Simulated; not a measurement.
# Simulated STM of Ag(110) with every second atom of each close-packed row removed

Wanted: filled- and empty-state images of Ag(110) with every second atom of each close-packed row removed.

Program: an electronic-structure code. Level of theory: plane-wave DFT, PBEsol, built-in PAW, in the first sound run; inputs show where later runs differ. Results are calculated unless marked as measured.

## (1) The starting structure

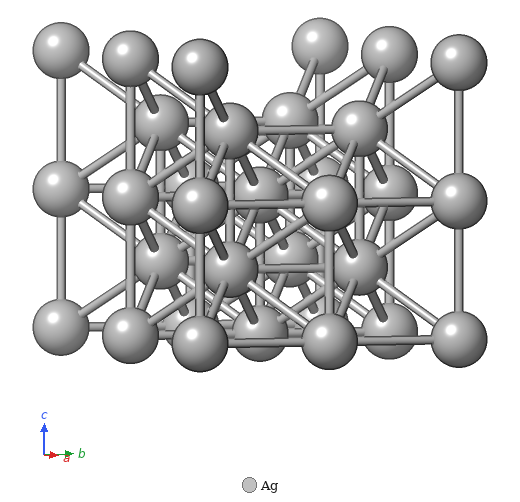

The starting structure, seen from the side, with the c axis up (silver light grey). 2×1×1 cells are drawn. Some periodic images of atoms are drawn too.

The cell holds 9 atoms: 9 Ag. Cell: a = 4.090 Å, b = 5.784 Å, c = 22.784 Å, α = 90.0°, β = 90.0°, γ = 90.0°. Vacuum lies along c.

## (2) Relaxing the slab

The structure is relaxed first, because levels and dipoles at a surface follow the positions of the outer atoms.

File input.yaml:

```yaml
crystal:
  lattice:
    - [4.09, 0.0, 0.0]
    - [0.0, 5.7841334701, 0.0]
    - [0.0, 0.0, 22.7841334701]
  atoms:
    - { symbol: Ag, position: [0.0, 0.0, 0.3730666348] }
    - { symbol: Ag, position: [0.0, 0.5, 0.3730666348] }
    - { symbol: Ag, position: [0.5, 0.25, 0.4365333174] }
    - { symbol: Ag, position: [0.5, 0.75, 0.4365333174] }
    - { symbol: Ag, position: [0.0, 0.0, 0.5] }
    - { symbol: Ag, position: [0.0, 0.5, 0.5] }
    - { symbol: Ag, position: [0.5, 0.25, 0.5634666826] }
    - { symbol: Ag, position: [0.5, 0.75, 0.5634666826] }
    - { symbol: Ag, position: [0.0, 0.0, 0.6269333652] }
kpoints:
  mp_grid: { grid: [7, 5, 1] }
hamiltonian:
  xc: pbesol
scf:
  occupations: { method: fermi_dirac, width: 0.1 }
  convergence: { dr2_threshold: 1.0e-08 }
efield:
  axis: 3
  dipole_correction: true
  ramp_position: 0.97
  ramp_width: 0.06
relax:
  f_tol: 0.015
  max_steps: 90
  constraints: [{ sites: [0, 1, 2, 3] }]
output:
  write_potential: true
  write_density: true
  volumetric_format: npy
```

Run with:

```
dft run input.yaml --threads 4 --pin off --max-ram 6144MiB --backend cpu --events-out ev --progress --plain --runs-dir out
```

Numbers of over 12 decimals in the logs are rounded to 6 here.

The log of the run:

```text
Engine: dft, x86_64-unknown-linux-gnu
Pseudopotentials: kind: paw
Pseudopotential: Ag, paw, valence charge 19, recommended cutoff 420 eV (normal), Ag.paw
Functional definition: PBEsol
  exchange = pbesol_x
  correlation = pbesol_c
Crystal: 9 atoms, lattice volume = 539.007 Å³
Basis set: ecut = 420 eV, 10507 PW (Γ), exchange–correlation on 60×80×320 points (8 copies of the dense FFT grid, shifted against one another)
Bands: 103, of which v1, the nominal top of the filled ones, is band 86 counted from 1 (85 counted from 0)
Symmetry: 4 space group operations
Space group: Pmm2 (ITA 25), of the structure as read, at distance tolerance 8.1e-5 Å
k-points: 12 of 35
Non-local potential: Ag, projectors of the file, l = 0: 3, l = 1: 2, l = 2: 2, l = 3: 1
PAW form: soft (Blöchl's): semilocal exchange-correlation on the pseudo side does not see the compensation charge
PAW frozen core: Ag, regenerated for the run's functional, and the local potential with it (the file was generated under x = pbe(κ = 0.804, μ = 0.219515), c = pbe(β = 0.066725))
PAW one-centre angular grid: Ag, 590 points (default); XC on 64 Gauss nodes
Initial density: superposition of atomic densities (neutral atoms: chi_scale 0, normalization atom), corrected by the library's trained network
Initial wavefunctions: pseudopotential atomic-orbital guess
Functional: x = pbesol(κ = 0.804, μ = 0.123457), c = pbesol(β = 0.046)
SCF iter   1: F=—  HF=-67696.333265 eV  |F-HF|=—  |Δ(HF+E_count)|=         —  Δρ=4.77e-3  dr2=1.35e-1  ethr=1.77e-3  p=0.030 e·Å  D=1.02e-2 V/Å  ΔV_dip=-0.23 eV  dr2_dipole=5.96e-3  V_vac-E_F(+/−)=4.07/4.30 eV  ⟨swp⟩=7.3  Hψ=5183  notcnv=0  defer=17
efield: sawtooth ramp at fractional position 0.9700 (set: `efield.ramp_position`, or a place that a band, a saddle search or an elastic batch's reference lends), width 0.0600; the density the first Hamiltonian is built on has a dipole p = 0.030 e·Å; the dipole correction subtracts the counter field D = 1.02e-2 V/Å, which shifts the + side's vacuum level by -0.23 eV against the − side's; the planar-averaged density in the ramp window peaks in size at 5.1e-6 e/Å³
preconditioner: auto → LDOS  [metal: Δε(μ)=0.018 eV  Ē_g=8.331 eV  σ=0.100 eV  W_gap=0.05  n_scr=114 (ndim 8)  ℏωp=15.9 eV  f_vac=0.644  D(μ)=2.96/eV (n_scr^D=6)  β→1.0]
SCF iter   2: F=—  HF=-67696.368805 eV  |F-HF|=—  |Δ(HF+E_count)|=   3.55e-2  Δρ=7.05e-3  dr2=2.14e-1  ethr=7.91e-5  p=0.012 e·Å  D=4.17e-3 V/Å  ΔV_dip=-0.09 eV  dr2_dipole=6.62e-4  V_vac-E_F(+/−)=4.29/4.38 eV  ⟨swp⟩=2.2  Hψ=2591  notcnv=0  defer=77
SCF iter   3: F=—  HF=-67696.307310 eV  |F-HF|=—  |Δ(HF+E_count)|=   6.15e-2  Δρ=8.76e-4  dr2=3.66e-3  ethr=7.91e-5  p=0.015 e·Å  D=5.20e-3 V/Å  ΔV_dip=-0.12 eV  dr2_dipole=9.89e-5  V_vac-E_F(+/−)=4.22/4.34 eV  ⟨swp⟩=2.2  Hψ=2288  notcnv=0  defer=77
SCF iter   4: F=—  HF=-67696.306185 eV  |F-HF|=—  |Δ(HF+E_count)|=   1.13e-3  Δρ=1.03e-4  dr2=7.01e-5  ethr=2.14e-6  p=0.018 e·Å  D=5.96e-3 V/Å  ΔV_dip=-0.14 eV  dr2_dipole=4.80e-9  V_vac-E_F(+/−)=4.21/4.34 eV  ⟨swp⟩=3.4  Hψ=2613  notcnv=0  defer=75
SCF iter   5: F=—  HF=-67696.306210 eV  |F-HF|=—  |Δ(HF+E_count)|=   2.51e-5  Δρ=4.82e-5  dr2=1.31e-5  ethr=4.10e-8  p=0.018 e·Å  D=5.98e-3 V/Å  ΔV_dip=-0.14 eV  dr2_dipole=4.63e-7  V_vac-E_F(+/−)=4.21/4.35 eV  ⟨swp⟩=2.7  Hψ=2580  notcnv=0  defer=75
SCF iter   6: F=—  HF=-67696.306193 eV  |F-HF|=—  |Δ(HF+E_count)|=   1.66e-5  Δρ=1.30e-5  dr2=1.34e-6  ethr=7.68e-9  p=0.018 e·Å  D=6.00e-3 V/Å  ΔV_dip=-0.14 eV  dr2_dipole=2.13e-7  V_vac-E_F(+/−)=4.21/4.35 eV  ⟨swp⟩=2.2  Hψ=1945  notcnv=0  defer=75
SCF iter   7: F=—  HF=-67696.306193 eV  |F-HF|=—  |Δ(HF+E_count)|=   9.81e-8  Δρ=4.19e-6  dr2=1.40e-7  ethr=7.81e-10  p=0.018 e·Å  D=6.03e-3 V/Å  ΔV_dip=-0.14 eV  dr2_dipole=4.34e-9  V_vac-E_F(+/−)=4.21/4.35 eV  ⟨swp⟩=2.0  Hψ=1758  notcnv=0  defer=75
SCF iter   8: F=—  HF=-67696.306193 eV  |F-HF|=—  |Δ(HF+E_count)|=   5.61e-8  Δρ=1.14e-6  dr2=1.11e-8  ethr=8.20e-11  p=0.018 e·Å  D=6.04e-3 V/Å  ΔV_dip=-0.14 eV  dr2_dipole=1.60e-10  V_vac-E_F(+/−)=4.21/4.35 eV  ⟨swp⟩=2.0  Hψ=1761  notcnv=0  defer=75
SCF iter   9: F=-67696.306193 eV  HF=-67696.306193 eV  |F-HF|=4.21e-9  |Δ(HF+E_count)|=   1.10e-8  Δρ=5.44e-7  dr2=1.66e-9  ethr=5.85e-12  p=0.018 e·Å  D=6.04e-3 V/Å  ΔV_dip=-0.14 eV  dr2_dipole=9.82e-11  V_vac-E_F(+/−)=4.21/4.35 eV  ⟨swp⟩=8.2  Hψ=7155  notcnv=0
SCF 1 converged in 9 iterations: F = -67696.306193 eV  dr2 = 1.66e-9
  greatest PAW one-centre occupation: 1.001 electrons in one spin orbital (limit 2), on the Ag atom at site 3 (counted from 0), in its partial waves of l = 0
relax step   1: F+E_penalty+E_count = -67696.30619318 eV  Δ(F+E_penalty+E_count) = +0.000e0 eV  max|allowed force component| = 7.356e-1 eV/Å  Δτ_max = 0.0000 Å  (9 SCF iters, accepted)
Initial density: handed on by an earlier stage of this run
Initial wavefunctions: those handed on with the density
iter 1 solved again at ethr=3.21e-5 eV; its pass at ethr=3.10e-3 eV (dr2=5.50e-2 eV) is discarded
SCF iter   1: F=—  HF=-67696.412671 eV  |F-HF|=—  |Δ(HF+E_count)|=         —  Δρ=2.69e-3  dr2=4.68e-2  ethr=3.21e-5  p=0.018 e·Å  D=6.04e-3 V/Å  ΔV_dip=-0.14 eV  dr2_dipole=7.29e-4  V_vac-E_F(+/−)=4.21/4.35 eV  ⟨swp⟩=2.0  Hψ=4785  notcnv=0  defer=71
efield: sawtooth ramp at fractional position 0.9700 (set: `efield.ramp_position`, or a place that a band, a saddle search or an elastic batch's reference lends), width 0.0600; the density the first Hamiltonian is built on has a dipole p = 0.018 e·Å; the dipole correction subtracts the counter field D = 6.04e-3 V/Å, which shifts the + side's vacuum level by -0.14 eV against the − side's; the planar-averaged density in the ramp window peaks in size at 6.1e-7 e/Å³
preconditioner: auto → LDOS  [metal: Δε(μ)=0.055 eV  Ē_g=8.495 eV  σ=0.100 eV  W_gap=0.13  n_scr=114 (ndim 8)  ℏωp=15.9 eV  f_vac=0.649  D(μ)=3.22/eV (n_scr^D=6)  β→1.0]
SCF iter   2: F=—  HF=-67696.412973 eV  |F-HF|=—  |Δ(HF+E_count)|=   3.02e-4  Δρ=3.04e-3  dr2=5.24e-2  ethr=2.74e-5  p=0.007 e·Å  D=2.26e-3 V/Å  ΔV_dip=-0.05 eV  dr2_dipole=1.52e-3  V_vac-E_F(+/−)=4.33/4.38 eV  ⟨swp⟩=2.1  Hψ=2240  notcnv=0  defer=71
SCF iter   3: F=—  HF=-67696.398819 eV  |F-HF|=—  |Δ(HF+E_count)|=   1.42e-2  Δρ=4.63e-4  dr2=1.30e-3  ethr=2.74e-5  p=0.015 e·Å  D=4.96e-3 V/Å  ΔV_dip=-0.11 eV  dr2_dipole=7.28e-5  V_vac-E_F(+/−)=4.26/4.38 eV  ⟨swp⟩=2.0  Hψ=2198  notcnv=0  defer=71
[...]
SCF iter   4: F=—  HF=-67696.405965 eV  |F-HF|=—  |Δ(HF+E_count)|=   4.90e-5  Δρ=8.50e-5  dr2=3.51e-5  ethr=1.42e-7  p=0.009 e·Å  D=3.00e-3 V/Å  ΔV_dip=-0.07 eV  dr2_dipole=2.52e-6  V_vac-E_F(+/−)=4.31/4.38 eV  ⟨swp⟩=2.7  Hψ=2150  notcnv=0  defer=83
SCF iter   5: F=—  HF=-67696.405990 eV  |F-HF|=—  |Δ(HF+E_count)|=   2.44e-5  Δρ=1.42e-5  dr2=1.69e-6  ethr=2.05e-8  p=0.009 e·Å  D=2.91e-3 V/Å  ΔV_dip=-0.07 eV  dr2_dipole=3.27e-7  V_vac-E_F(+/−)=4.31/4.38 eV  ⟨swp⟩=2.0  Hψ=2079  notcnv=0  defer=83
SCF iter   6: F=—  HF=-67696.406028 eV  |F-HF|=—  |Δ(HF+E_count)|=   3.87e-5  Δρ=1.05e-5  dr2=6.56e-7  ethr=9.90e-10  p=0.008 e·Å  D=2.85e-3 V/Å  ΔV_dip=-0.07 eV  dr2_dipole=2.56e-8  V_vac-E_F(+/−)=4.31/4.38 eV  ⟨swp⟩=2.2  Hψ=1971  notcnv=0  defer=83
SCF iter   7: F=—  HF=-67696.406028 eV  |F-HF|=—  |Δ(HF+E_count)|=  3.64e-10  Δρ=2.14e-6  dr2=2.98e-8  ethr=3.83e-10  p=0.008 e·Å  D=2.83e-3 V/Å  ΔV_dip=-0.06 eV  dr2_dipole=2.28e-9  V_vac-E_F(+/−)=4.31/4.38 eV  ⟨swp⟩=2.2  Hψ=1913  notcnv=0  defer=83
SCF iter   8: F=-67696.406028 eV  HF=-67696.406028 eV  |F-HF|=7.60e-9  |Δ(HF+E_count)|=   2.93e-8  Δρ=6.45e-7  dr2=2.68e-9  ethr=5.85e-12  p=0.008 e·Å  D=2.83e-3 V/Å  ΔV_dip=-0.06 eV  dr2_dipole=6.55e-12  V_vac-E_F(+/−)=4.31/4.38 eV  ⟨swp⟩=8.9  Hψ=7357  notcnv=0
SCF 3 converged in 8 iterations: F = -67696.406028 eV  dr2 = 2.68e-9
relax step   3: F+E_penalty+E_count = -67696.40602832 eV  Δ(F+E_penalty+E_count) = -7.362e-3 eV  max|allowed force component| = 3.078e-2 eV/Å  Δτ_max = 0.0687 Å  (8 SCF iters, accepted)
SCF iter   1: F=—  HF=-67696.406087 eV  |F-HF|=—  |Δ(HF+E_count)|=         —  Δρ=1.09e-4  dr2=6.58e-5  ethr=4.44e-7  p=0.008 e·Å  D=2.83e-3 V/Å  ΔV_dip=-0.06 eV  dr2_dipole=2.09e-7  V_vac-E_F(+/−)=4.31/4.38 eV  ⟨swp⟩=3.3  Hψ=2702  notcnv=0  defer=87
efield: sawtooth ramp at fractional position 0.9700 (set: `efield.ramp_position`, or a place that a band, a saddle search or an elastic batch's reference lends), width 0.0600; the density the first Hamiltonian is built on has a dipole p = 0.008 e·Å; the dipole correction subtracts the counter field D = 2.83e-3 V/Å, which shifts the + side's vacuum level by -0.06 eV against the − side's; the planar-averaged density in the ramp window peaks in size at 3.6e-7 e/Å³
preconditioner: auto → LDOS  [metal: Δε(μ)=0.019 eV  Ē_g=8.568 eV  σ=0.100 eV  W_gap=0.05  n_scr=114 (ndim 8)  ℏωp=15.9 eV  f_vac=0.651  D(μ)=3.30/eV (n_scr^D=6)  β→1.0]
SCF iter   2: F=—  HF=-67696.406118 eV  |F-HF|=—  |Δ(HF+E_count)|=   3.10e-5  Δρ=1.09e-4  dr2=7.79e-5  ethr=3.85e-8  p=0.009 e·Å  D=2.97e-3 V/Å  ΔV_dip=-0.07 eV  dr2_dipole=5.99e-6  V_vac-E_F(+/−)=4.31/4.38 eV  ⟨swp⟩=2.2  Hψ=2401  notcnv=0  defer=87
SCF iter   3: F=—  HF=-67696.406091 eV  |F-HF|=—  |Δ(HF+E_count)|=   2.68e-5  Δρ=3.02e-5  dr2=4.24e-6  ethr=3.85e-8  p=0.008 e·Å  D=2.85e-3 V/Å  ΔV_dip=-0.06 eV  dr2_dipole=6.29e-8  V_vac-E_F(+/−)=4.31/4.38 eV  ⟨swp⟩=2.0  Hψ=2082  notcnv=0  defer=87
SCF iter   4: F=—  HF=-67696.406140 eV  |F-HF|=—  |Δ(HF+E_count)|=   4.89e-5  Δρ=1.46e-5  dr2=9.22e-7  ethr=2.48e-9  p=0.009 e·Å  D=2.86e-3 V/Å  ΔV_dip=-0.07 eV  dr2_dipole=2.00e-9  V_vac-E_F(+/−)=4.31/4.38 eV  ⟨swp⟩=2.4  Hψ=2106  notcnv=0  defer=87
SCF iter   5: F=—  HF=-67696.406140 eV  |F-HF|=—  |Δ(HF+E_count)|=   1.71e-7  Δρ=2.82e-6  dr2=3.81e-8  ethr=5.39e-10  p=0.009 e·Å  D=2.87e-3 V/Å  ΔV_dip=-0.07 eV  dr2_dipole=9.80e-11  V_vac-E_F(+/−)=4.31/4.38 eV  ⟨swp⟩=2.0  Hψ=2075  notcnv=0  defer=87
SCF iter   6: F=-67696.406140 eV  HF=-67696.406140 eV  |F-HF|=2.65e-9  |Δ(HF+E_count)|=   1.76e-9  Δρ=1.19e-6  dr2=7.93e-9  ethr=5.85e-12  p=0.009 e·Å  D=2.87e-3 V/Å  ΔV_dip=-0.07 eV  dr2_dipole=1.09e-10  V_vac-E_F(+/−)=4.31/4.38 eV  ⟨swp⟩=9.0  Hψ=7537  notcnv=0
SCF 4 converged in 6 iterations: F = -67696.406140 eV  dr2 = 7.93e-9
relax step   4: F+E_penalty+E_count = -67696.40614008 eV  Δ(F+E_penalty+E_count) = -1.118e-4 eV  max|allowed force component| = 3.375e-3 eV/Å  Δτ_max = 0.0075 Å  (6 SCF iters, accepted)
NSCF: frozen V_eff on 12 k-points
the band table was solved once a step of the walk had ended and its energy, with any forces and stress, was formed, with the checks that follow a solve (6698 applications of the Hamiltonian). They found nothing against the state; the energy, forces and stress were not computed again (output.eigenvalues in the input reference)
WARN: The output density's exchange-correlation potential varies sharply where the density is thin. Do not read a vacuum level from v_tot or v_xc, or from such a field of the output density. On a cell that repeats whose density bears no net charge and no dipole along the vacuum's axis use v_es (v_loc + v_h of the components); under efield.dipole_correction with no amplitude use v_es + v_field, which holds any externa [...]
SCF converged after 6 iterations
Free energy (F): -67696.406140 eV
Harris-Foulkes:  -67696.406140 eV  (|F-HF|=2.65e-9)
Internal energy: -67696.302042 eV  (E = F + TS)
E sigma→0 (E₀):  -67696.354091 eV
Entropy (-TS):   -0.104098 eV (-11.566 meV/atom)
Fermi energy:    1.778644 eV
Dipole field:    D = 0.002858 V/Å  (p = 0.008514 e·Å, saw-weighted, corrected)
Work function:   Φ+ = 4.3126 eV   Φ− = 4.3777 eV
Levels:          The Fermi level and band energies are counted from a zero that moves with the ramp; work functions are not
--- Per-component energies (eV) ---
  E_band       = -4719.897352
  E_kinetic    = 4743.743997
  E_local      = -239561.450822  (includes V_loc(G=0)·N_el)
  E_nonlocal   = 747.516980
  E_hartree    = 117579.606429
  E_xc         = -1645.487492
  E_vxc        = -2098.807837  (∫ρ·V_xc dr)
  E_paw        = -34516.365443  (= ΣΔE_a)
  E_vpaw       = -3710.300940  (= ΣTr[D̂ρ^β])
  E_aug_tail   = 0.002680  (compensation charges beyond the density's cutoff)
  E_efield     = 0.000012  (sawtooth field / dipole correction)
  E_vefield    = 0.179687  (∫n·V_field dr)
  E_ewald      = 84953.226964
  E_core_change = 2.904651  (= ΣΔE_core)
  E_smearing   = -0.104098  (= −TS)
  E_closure    = 0.000000  (closes the sum)
  Σ components = -67696.406140   (vs F -67696.406140, Δ=0.00e0)
--- Forces (eV/Å), atoms counted from 1 ---
  atom   1  Ag     0.00000000     0.00000000     0.35327617
  atom   2  Ag     0.00000000     0.00000000     0.47925198
  atom   3  Ag     0.00000000     0.12268174    -0.41546869
  atom   4  Ag     0.00000000    -0.12268174    -0.41546869
  atom   5  Ag     0.00000000     0.00000000     0.00337544
  atom   6  Ag     0.00000000     0.00000000     0.00020289
  atom   7  Ag     0.00000000    -0.00314919    -0.00110846
  atom   8  Ag     0.00000000     0.00314919    -0.00110846
  atom   9  Ag     0.00000000     0.00000000    -0.00297730
  max |Σ_I F_I| component: 2.51e-5 eV/Å
--- Band table (eV; the first three rows and the last of 12) ---
  k-point 0: bands = [... 82 lower, -0.7377, 0.6985, 1.7057, 1.7143, 2.8102, 3.1397, 3.2872, 4.5611, ... 13 higher]
  k-point 1: bands = [... 82 lower, -0.7794, -0.1172, 0.7566, 1.3610, 3.1387, 3.7215, 3.9506, 4.9871, ... 13 higher]
  k-point 2: bands = [... 82 lower, -0.9269, -0.7787, -0.1788, 1.4472, 2.4464, 3.8661, 5.0270, 6.0727, ... 13 higher]
  k-point 11: bands = [... 82 lower, 0.0613, 0.6017, 1.0587, 1.4889, 2.1715, 2.4682, 3.3127, 3.5651, ... 13 higher]
--- Relaxed structure (4 steps of the walk, 4 accepted, 0 SCFs on fresh bases) ---
  F+E_penalty+E_count = -67696.40614008 eV   max|allowed force component| = 3.375e-3 eV/Å
  atoms:
    - { symbol: Ag, position: [0.0, 0.0, 0.3730666348] }
    - { symbol: Ag, position: [0.0, 0.5, 0.3730666348] }
    - { symbol: Ag, position: [0.5, 0.25, 0.436533] }
    - { symbol: Ag, position: [0.5, 0.75, 0.436533] }
    - { symbol: Ag, position: [0.0, 0.0, 0.496648] }
    - { symbol: Ag, position: [0.0, 0.5, 0.501563] }
    - { symbol: Ag, position: [0.5, 0.250466, 0.560919] }
    - { symbol: Ag, position: [0.5, 0.749534, 0.560919] }
    - { symbol: Ag, position: [0.0, 0.0, 0.615543] }
```

The job ended after 39 s (4 threads of Intel Xeon Platinum 8375C at 2.90GHz (Ice Lake), shared host; peak memory 1.5 GiB; 2.5 min of CPU time).

Relaxation path:

| step | energy less that of the first step (eV) | largest force component (eV/Å) |
| --- | --- | --- |
| 1 | 0.0000 | 0.7356 |
| 2 | -0.0925 | 0.1430 |
| 3 | -0.0998 | 0.0308 |
| 4 | -0.0999 | 0.0034 |

Forces are held to the 4 operations that the run works with; a distortion that breaks them can't arise in this run.

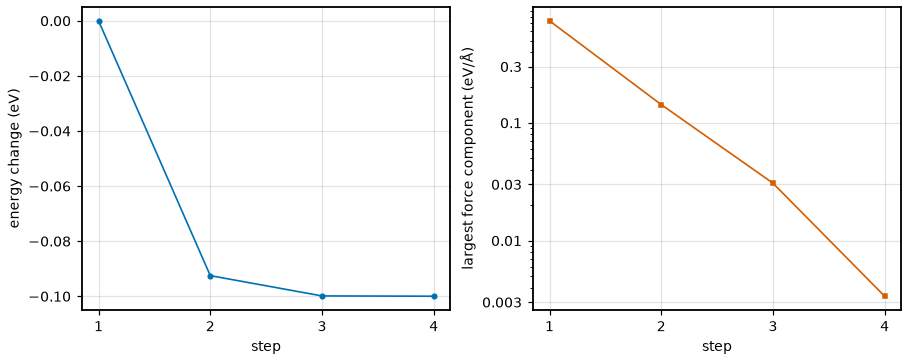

Energy and largest force along the relaxation.

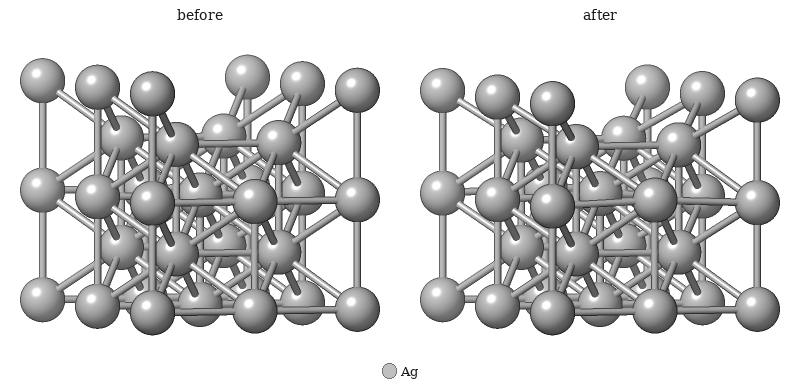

The structure before and after the relaxation, drawn at the same scale.

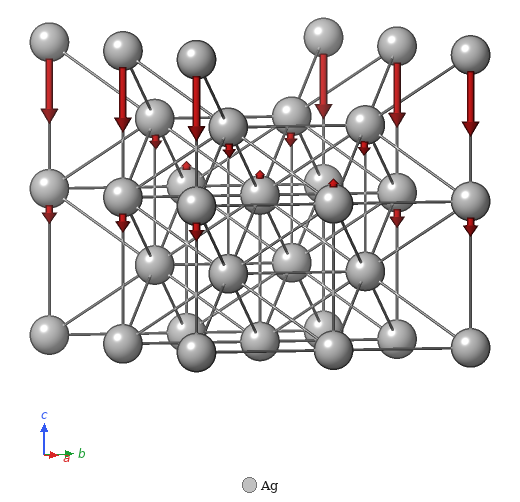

Displacements in the relaxation, exaggerated; the longest in the cell stands for 0.26 Å. 2×1×1 cells are drawn. Some periodic images of atoms are drawn too.

The atoms that moved most (Å):

| atom | dx | dy | dz | length |
| --- | --- | --- | --- | --- |
| Ag9 | 0.000 | 0.000 | -0.260 | 0.260 |
| Ag5 | 0.000 | 0.000 | -0.076 | 0.076 |
| Ag7 | 0.000 | 0.003 | -0.058 | 0.058 |
| Ag8 | 0.000 | -0.003 | -0.058 | 0.058 |
| Ag6 | 0.000 | 0.000 | 0.036 | 0.036 |

The relaxed structure:

```cif
data_structure
_symmetry_space_group_name_H-M 'P 1'
_symmetry_Int_Tables_number 1
_cell_length_a 4.0900
_cell_length_b 5.7841
_cell_length_c 22.7841
_cell_angle_alpha 90.000
_cell_angle_beta 90.000
_cell_angle_gamma 90.000
_cell_volume 539.01
loop_
_atom_site_label
_atom_site_type_symbol
_atom_site_fract_x
_atom_site_fract_y
_atom_site_fract_z
_atom_site_occupancy
Ag1 Ag 0.00000 0.00000 0.37307 1
Ag2 Ag 0.00000 0.50000 0.37307 1
Ag3 Ag 0.50000 0.25000 0.43653 1
Ag4 Ag 0.50000 0.75000 0.43653 1
Ag5 Ag 0.00000 0.00000 0.49665 1
Ag6 Ag 0.00000 0.50000 0.50156 1
Ag7 Ag 0.50000 0.25047 0.56092 1
Ag8 Ag 0.50000 0.74953 0.56092 1
Ag9 Ag 0.00000 0.00000 0.61554 1
```

Numbers from this step:

* energy at zero smearing: -67696.3541 eV
* work function, upper face: 4.313 eV
* work function, lower face: 4.378 eV
* dipole along the normal: 0.008514 e·Å
* step between the vacuum levels: -0.06512 eV

The relaxation took 4 steps and lowered the energy by 0.100 eV; the largest force on the free atoms ends at 0.0034 eV/Å.

The work function of the upper face is 4.31 eV.

(Continued in part 2 of 3.)

[Logs are printed without paths, hosts, clocks, repeated set-up lines and the standing remarks that a program may print on its own settings, such as how far it seeks lower states.]

[Hosts, paths, dates, database ids (printed as entryN), source tags and the programs' standing remarks are cut or masked in the printed files.]
